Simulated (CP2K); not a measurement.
**CH6N+ (methanamine, conjugate acid) at PBE/TZV2P-MOLOPT-PBE-GTH (core potential)**

What is the energy change on altering one bond length of CH6N+ (methanamine, conjugate acid) at PBE/TZV2P-MOLOPT-PBE-GTH (core potential)? 

Program for the calculation: CP2K 2026.2.

1 further run of the same task is left out (set aside as unsound or not needed).

## (1) Starting point

CH6N+: 8 atoms, total charge +1, spin state singlet. As SMILES, `C[NH3+]`. The shape is that of a PBE0-D4/def2-TZVP optimisation.

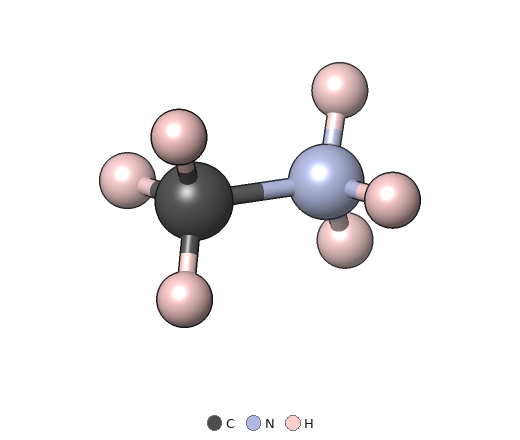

Viewed from a chosen angle; carbon dark grey, nitrogen light blue, hydrogen pink.

## (2) A single-point energy at PBE/TZV2P-MOLOPT-PBE-GTH (core potential)

Contents of job.inp:

```
&GLOBAL
  PROJECT job
  RUN_TYPE ENERGY
  PRINT_LEVEL MEDIUM
&END
&FORCE_EVAL
  METHOD Quickstep
  &DFT
    BASIS_SET_FILE_NAME BASIS_MOLOPT_UZH
    POTENTIAL_FILE_NAME POTENTIAL_UZH
    CHARGE 1
    # Quickstep
    &QS
      METHOD GPW
      EPS_DEFAULT 1.0E-10
    &END
    # plane-wave cutoff in Ry
    &MGRID
      CUTOFF 400
      REL_CUTOFF 50
      NGRIDS 4
    &END
    &POISSON
      PERIODIC NONE
      POISSON_SOLVER MULTIPOLE
    &END
    # self-consistent field
    &SCF
      SCF_GUESS ATOMIC
      EPS_SCF 1.0E-06
      MAX_SCF 50
      &OT
        MINIMIZER DIIS
        PRECONDITIONER FULL_ALL
      &END
      &OUTER_SCF
        EPS_SCF 1.0E-06
        MAX_SCF 5
      &END
    &END
    # functional
    &XC
      &XC_FUNCTIONAL PBE
      &END
    &END
    # extra output
    &PRINT
      &MOMENTS
        PERIODIC F
        REFERENCE COM
        MAX_MOMENT 1
      &END
      &MO_CUBES
        NLUMO 1
        NHOMO -1
        WRITE_CUBE F
      &END
      &HIRSHFELD OFF
      &END
    &END
  &END
  &SUBSYS
    &CELL
      ABC 9.5 9.3 9.9
      PERIODIC NONE
    &END
    &COORD
      C     -0.225100     0.293000    -0.663400
      N      0.218700    -0.284600     0.644500
      H     -0.041000    -0.440800    -1.444600
      H     -1.286800     0.519400    -0.597800
      H      0.345600     1.199300    -0.851500
      H      0.065500     0.371300     1.413900
      H      1.214900    -0.515300     0.632300
      H     -0.291800    -1.142300     0.866700
    &END
    &TOPOLOGY
      &CENTER_COORDINATES
      &END
    &END
    &KIND C
      BASIS_SET TZV2P-MOLOPT-PBE-GTH-q4
      POTENTIAL GTH-PBE-q4
    &END
    &KIND N
      BASIS_SET TZV2P-MOLOPT-PBE-GTH-q5
      POTENTIAL GTH-PBE-q5
    &END
    &KIND H
      BASIS_SET TZV2P-MOLOPT-PBE-GTH-q1
      POTENTIAL GTH-PBE-q1
    &END
  &END
&END
```

On the command line:

```sh
OMP_NUM_THREADS=1 cp2k.psmp -i job.inp -o job.out
```

The program printed:

```text
CP2K| version string:                                       CP2K version 2026.2
[...]
 GLOBAL| Method name                                                        CP2K
[...]
 GLOBAL| Run type                                                         ENERGY
[...]
 DFT| Spin restricted Kohn-Sham (RKS) calculation                            RKS
 DFT| Multiplicity                                                             1
[...]
 DFT| Charge                                                                   1
[...]
 FUNCTIONAL| PBE:
 QS| Method:                                                                 GPW
[...]
 QS| Density cutoff [a.u.]:                                                200.0
[...]
 QS| Relative density cutoff [a.u.]:                                        25.0
[...]
                             - Atoms:                                          8
[...]
                             - Spherical basis functions:                    142
[...]
 Number of electrons:                                                         14
[...]
     1 OT DIIS     0.15E+00    1.1     0.17777046       -17.1820728676 -1.72E+01
[...]
    19 OT DIIS     0.15E+00    1.2     0.00000078       -18.9599978305 -6.72E-11
  *** SCF run converged in    19 steps ***
[...]
  Overlap energy of the core charge distribution:               0.00000124274814
  Self energy of the core charge distribution:                -46.61704656726516
  Core Hamiltonian energy:                                     14.40853696538555
  Hartree energy:                                              19.46294441145301
  Exchange-correlation energy:                                 -6.21443388279368
  Total energy:                                               -18.95999783047216
[...]
                     Mulliken Population Analysis
 #  Atom  Element  Kind  Atomic population                           Net charge
       1     C        1          3.678373                              0.321627
       2     N        2          4.660453                              0.339547
       3     H        3          0.964199                              0.035801
       4     H        3          0.964218                              0.035782
       5     H        3          0.964026                              0.035974
       6     H        3          0.922806                              0.077194
       7     H        3          0.923011                              0.076989
       8     H        3          0.922915                              0.077085
 # Total charge                             14.000000                  1.000000
[...]
  Dipole moment [Debye]
    X=  0.6436337E+00 Y= -0.8380042E+00 Z=  0.1893876E+01  Total=      2.1687051
[...]
 WARNING : did not converge in ot_eigensolver
 number of iterations          299  exceeded maximum
 current gradient / target gradient   1.2660244052582412E-004  /    1.0000000000000001E-005
[...]
 HOMO - LUMO gap [eV] :    9.769121
 ENERGY| Total FORCE_EVAL ( QS ) energy [hartree]            -18.959997830472162
[...]
```

It took 25 s on 1 thread of Arm Neoverse V1, shared host; peak memory 0.73 GiB.

## (3) The distorted shape, same level

Contents of mol.inp:

```
&GLOBAL
  PROJECT mol
  RUN_TYPE ENERGY
  PRINT_LEVEL MEDIUM
&END GLOBAL

&FORCE_EVAL
  METHOD QS
  &DFT
    BASIS_SET_FILE_NAME BASIS_MOLOPT_UZH
    POTENTIAL_FILE_NAME POTENTIAL_UZH
    CHARGE 1
    &QS
      METHOD GPW
      EPS_DEFAULT 1.0E-10
    &END QS
    &MGRID
      CUTOFF 400
      REL_CUTOFF 50
      NGRIDS 4
    &END MGRID
    &POISSON
      PERIODIC NONE
      POISSON_SOLVER MULTIPOLE
    &END POISSON
    &SCF
      SCF_GUESS ATOMIC
      EPS_SCF 1.0E-06
      MAX_SCF 40
      &OT
        MINIMIZER DIIS
        PRECONDITIONER FULL_SINGLE_INVERSE
      &END OT
      &OUTER_SCF
        EPS_SCF 1.0E-06
        MAX_SCF 8
      &END OUTER_SCF
    &END SCF
    &XC
      &XC_FUNCTIONAL PBE
      &END XC_FUNCTIONAL
    &END XC
    &PRINT
      &MOMENTS
        PERIODIC F
        REFERENCE COM
        MAX_MOMENT 1
      &END MOMENTS
      &MO_CUBES
        NLUMO 1
        NHOMO -1
        WRITE_CUBE F
      &END MO_CUBES
      &HIRSHFELD OFF
      &END HIRSHFELD
    &END PRINT
  &END DFT
  &SUBSYS
    &CELL
      ABC 10.3 9.3 9.9
      PERIODIC NONE
    &END CELL
    &COORD
      C     -1.022015     0.477550    -0.653641
      N     -0.578215    -0.100050     0.654259
      H     -0.837915    -0.256250    -1.434841
      H     -2.083715     0.703950    -0.588041
      H     -0.451315     1.383850    -0.841741
      H     -0.731415     0.555850     1.423659
      H      1.214900    -0.515300     0.632300
      H     -1.088715    -0.957750     0.876459
    &END COORD
    &TOPOLOGY
      &CENTER_COORDINATES
      &END CENTER_COORDINATES
    &END TOPOLOGY
    &KIND C
      BASIS_SET TZV2P-MOLOPT-PBE-GTH-q4
      POTENTIAL GTH-PBE-q4
    &END KIND
    &KIND N
      BASIS_SET TZV2P-MOLOPT-PBE-GTH-q5
      POTENTIAL GTH-PBE-q5
    &END KIND
    &KIND H
      BASIS_SET TZV2P-MOLOPT-PBE-GTH-q1
      POTENTIAL GTH-PBE-q1
    &END KIND
  &END SUBSYS
&END FORCE_EVAL
```

On the command line:

```sh
OMP_NUM_THREADS=1 cp2k.psmp -i mol.inp > mol.out 2>&1
```

The program printed (excerpt; [...] marks lines left out):

```text
CP2K| version string:                                       CP2K version 2026.2
[...]
 GLOBAL| Method name                                                        CP2K
[...]
 GLOBAL| Run type                                                         ENERGY
[...]
 DFT| Spin restricted Kohn-Sham (RKS) calculation                            RKS
 DFT| Multiplicity                                                             1
[...]
 DFT| Charge                                                                   1
[...]
 FUNCTIONAL| PBE:
 QS| Method:                                                                 GPW
[...]
 QS| Density cutoff [a.u.]:                                                200.0
[...]
 QS| Relative density cutoff [a.u.]:                                        25.0
[...]
                             - Atoms:                                          8
[...]
                             - Spherical basis functions:                    142
[...]
 Number of electrons:                                                         14
[...]
     1 OT DIIS     0.80E-01    1.1     0.17207438       -17.4372316246 -1.74E+01
[...]
    21 OT DIIS     0.80E-01    1.2     0.00000078       -18.8365116875 -1.82E-10
  *** SCF run converged in    21 steps ***
[...]
  Overlap energy of the core charge distribution:               0.00000117305777
  Self energy of the core charge distribution:                -46.61704656726516
  Core Hamiltonian energy:                                     14.00933009933763
  Hartree energy:                                              19.81471610593122
  Exchange-correlation energy:                                 -6.04351249860726
  Total energy:                                               -18.83651168754581
[...]
                     Mulliken Population Analysis
 #  Atom  Element  Kind  Atomic population                           Net charge
       1     C        1          3.609754                              0.390246
       2     N        2          5.010661                             -0.010661
       3     H        3          0.960414                              0.039586
       4     H        3          0.959115                              0.040885
[...]
  Dipole moment [Debye]
    X=  0.1691130E+01 Y= -0.1029134E+01 Z=  0.1742155E+01  Total=      2.6370706
[...]
 HOMO - LUMO gap [eV] :    3.897491
 ENERGY| Total FORCE_EVAL ( QS ) energy [hartree]            -18.836511687545812
[...]
```

Run time: 27 s. Hardware: 1 thread of Arm Neoverse V1, shared host; peak memory 0.75 GiB.

## (4) Summary of results

At PBE/TZV2P-MOLOPT-PBE-GTH (core potential):

| quantity | value |
| --- | --- |
| first shape: total energy | -18.96000 Eh |
| first shape: HOMO energy | -15.79 eV |
| first shape: LUMO energy | -6.02 eV |
| first shape: HOMO–LUMO gap | 9.77 eV |
| distorted shape: total energy | -18.83651 Eh |
| distorted shape: HOMO energy | -14.83 eV |
| distorted shape: LUMO energy | -10.94 eV |
| distorted shape: HOMO–LUMO gap | 3.90 eV |
| energy change with the N2–H7 bond stretched from 1.023 to 1.841 Å | 3.360 eV |

**Reading.** With the N2–H7 bond stretched from 1.023 to 1.841 Å the energy rises by 3.36 eV (77 kcal/mol). The first shape isn't relaxed at this level, so the change isn't measured from a minimum.
